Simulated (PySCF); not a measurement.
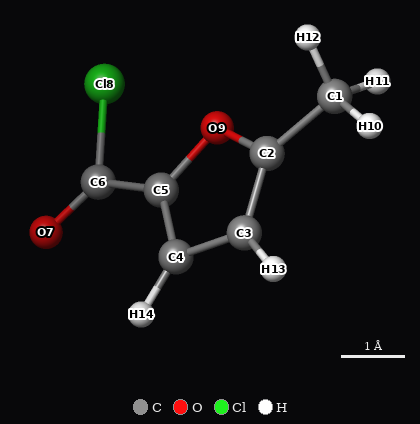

**Figure 1.** The structure as given in the input (ball-and-stick view, seen at a tilt; atoms are numbered from 1 in the order of the input).

**NMR shielding calculation, with input and output: C$_{6}$H$_{5}$ClO$_{2}$**

The run: NMR shielding calculation of C$_{6}$H$_{5}$ClO$_{2}$. Method and program: GIAO B3LYP/pcSseg-1 NMR shielding, non-relativistic, gas phase (PySCF 2.14.0).

The geometry comes from this level: GFN2-xTB. Figures and captions count atoms from 1; the log counts them from 0 in places.

The program's output
```
coarse grid: 13416 points
cycle   1  E = -841.9804531600  dE =  1.796e+00  |g| = 9.719e-01  |ddm| = 3.755e+00
cycle   2  E = -841.1862134344  dE =  7.942e-01  |g| = 2.224e+00  |ddm| = 3.008e+00
cycle   3  E = -842.1400500611  dE = -9.538e-01  |g| = 3.253e-01  |ddm| = 2.442e+00
cycle   4  E = -842.1605622417  dE = -2.051e-02  |g| = 1.355e-01  |ddm| = 4.423e-01
cycle   5  E = -842.1636907575  dE = -3.129e-03  |g| = 4.368e-02  |ddm| = 1.327e-01
cycle   6  E = -842.1640607275  dE = -3.700e-04  |g| = 1.418e-02  |ddm| = 4.452e-02
cycle   7  E = -842.1641034498  dE = -4.272e-05  |g| = 4.901e-03  |ddm| = 1.531e-02
cycle   8  E = -842.1641089306  dE = -5.481e-06  |g| = 1.042e-03  |ddm| = 4.766e-03
final grid: 128272 points
cycle   9  E = -842.2497737651  dE = -2.939e-05  |g| = 7.447e-03  |ddm| = 2.843e-02
cycle  10  E = -842.2497487921  dE =  2.497e-05  |g| = 1.349e-02  |ddm| = 1.727e-02
cycle  11  E = -842.2497845027  dE = -3.571e-05  |g| = 2.513e-03  |ddm| = 1.283e-02
cycle  12  E = -842.2497857769  dE = -1.274e-06  |g| = 3.454e-04  |ddm| = 2.429e-03
cycle  13  E = -842.2497857924  dE = -1.550e-08  |g| = 2.012e-04  |ddm| = 4.148e-04
cycle  14  E = -842.2497857996  dE = -7.117e-09  |g| = 5.135e-05  |ddm| = 1.882e-04
cycle  15  E = -842.2497858001  dE = -5.009e-10  |g| = 1.883e-05  |ddm| = 6.222e-05
```

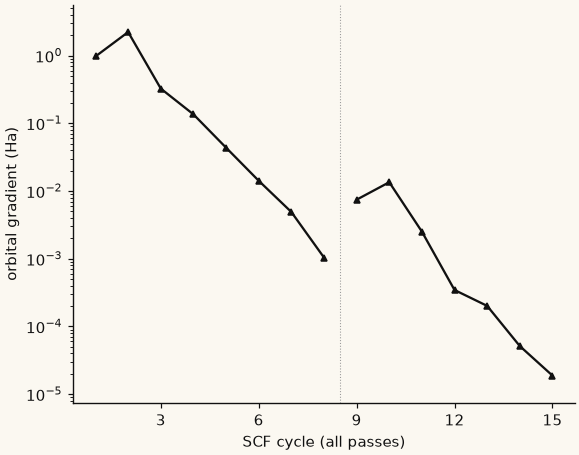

**Figure 2.** Convergence of the self-consistent field: orbital gradient against the SCF cycle. The dotted line marks the change from a coarse to the final integration grid. The first 8 cycles use a coarse grid, the final grid takes over at cycle 9, and the field converges after 15 cycles in all.

```
converged SCF energy = -842.2497858001

GIAO shielding tensors (ppm)
atom      isotropic    diamagn.    paramagn.     s11        s22        s33       span
  0 C      164.666     245.206     -80.541    152.381    156.504    185.113     32.732
  1 C       13.227     257.512    -244.285    -70.527     17.435     92.773    163.300
  2 C       62.992     254.527    -191.534    -16.637     60.728    144.887    161.524
  3 C       50.000     252.736    -202.736    -38.314     28.844    159.469    197.782
  4 C       29.656     257.725    -228.069    -36.361     40.450     84.879    121.241
  5 C       16.910     245.033    -228.123    -76.602     49.725     77.608    154.210
  6 O     -194.523     395.249    -589.771   -554.096   -283.138    253.666    807.762
  7 Cl     508.206    1145.845    -637.638    135.962    442.744    945.913    809.952
  8 O       11.276     401.188    -389.912   -137.811    -46.662    218.301    356.112
  9 H       29.466      27.839       1.627     24.839     28.685     34.873     10.035
 10 H       29.178      27.610       1.569     24.848     27.565     35.122     10.274
 11 H       29.180      27.608       1.572     24.850     27.568     35.122     10.273
 12 H       25.381      33.076      -7.695     22.977     25.781     27.386      4.410
 13 H       24.287      32.720      -8.432     22.100     24.328     26.432      4.332
```

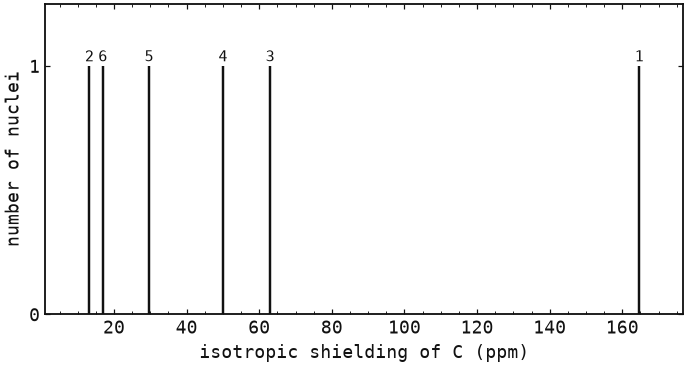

**Figure 3.** Isotropic shieldings of the carbon nuclei in this fixed geometry, labelled by atom number; shielding grows to the right, so chemical shift grows to the left. The least shielded is C2 (13.2 ppm), the most shielded C1 (164.7 ppm).

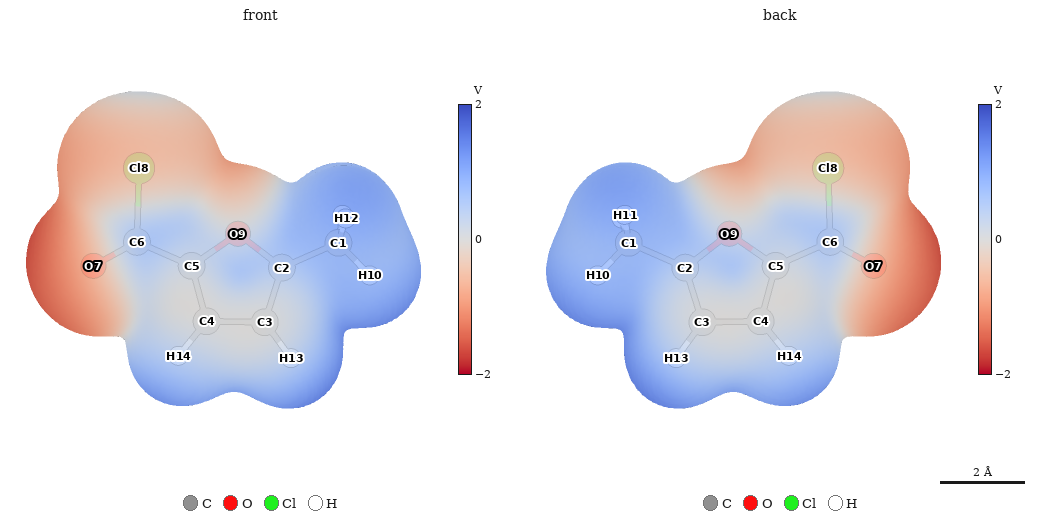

**Figure 4.** The electrostatic potential painted on the density surface at 0.002 e/bohr³, seen face on and from behind; the colour scale runs from red (negative) to blue (positive). A positive charge is drawn to the negative regions and a negative charge to the positive ones. Its dipole moment is 5.27 D.

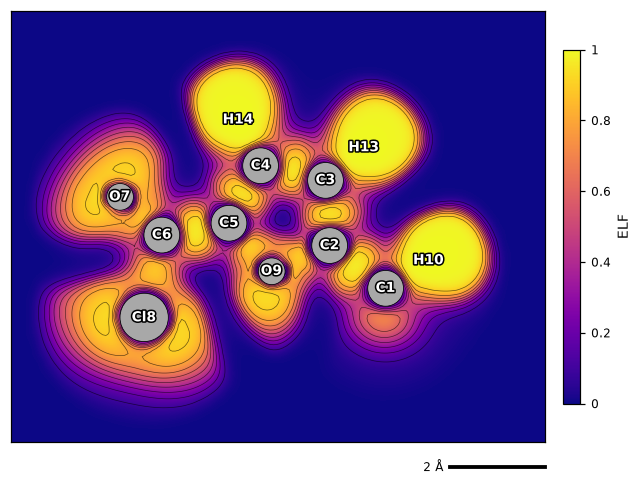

**Figure 5.** ELF on the plane of atoms C5, C6 and O7. Grey discs, where drawn, cover atomic cores. Atoms in the plane: C, O, Cl and H. C–O (1.19 Å): the ELF peaks at about 0.85 between the atoms (a double or triple bond). C–H (1.07 Å): the ELF climbs to about 1 towards the hydrogen, as it does in any bond to H; a covalent bond by its length.

This output came from the following input.

The input
```
{"job": {"kind": "nmr", "xc": "B3LYP", "basis": "pcSseg-1", "pop": true}, "charge": 0, "multiplicity": 1}
C     -2.185607     0.282391     0.803904
C     -0.895486    -0.041934     0.147350
C     -0.600680    -0.892341    -0.893100
C      0.783639    -0.802934    -1.096004
C      1.249803     0.101615    -0.160623
C      2.595103     0.553615     0.061646
O      3.578052     0.227729    -0.529934
Cl     2.694869     1.726292     1.388721
O      0.215735     0.554382     0.586977
H     -2.990567    -0.277766     0.338485
H     -2.140327     0.037408     1.864356
H     -2.391544     1.348776     0.720709
H     -1.295577    -1.499257    -1.436131
H      1.381909    -1.318450    -1.818522
```

The first line tells a small driver script what to run in PySCF; the rest is the geometry in Å.

Launched with:
```bash
OMP_NUM_THREADS=1 python <driver script> task.json out
```

Summary

- outcome: converged
- total energy: −842.249786 hartree
- HOMO: −7.08 eV
- LUMO: −2.17 eV
- dipole moment: 5.27 D
- isotropic shielding, C: 13.2 to 164.7 ppm
- isotropic shielding, O: −194.5 to 11.3 ppm
- isotropic shielding, Cl: 508.2 ppm
- isotropic shielding, H: 24.3 to 29.5 ppm
- hardware: 1 CPU thread, shared host
- wall time: 31 s
- peak memory: 0.88 GiB

Settings chosen away from the usual ones: B3LYP/pcSseg-1.

Hardware used: one thread of Arm Neoverse V2. The machine was shared with other jobs.
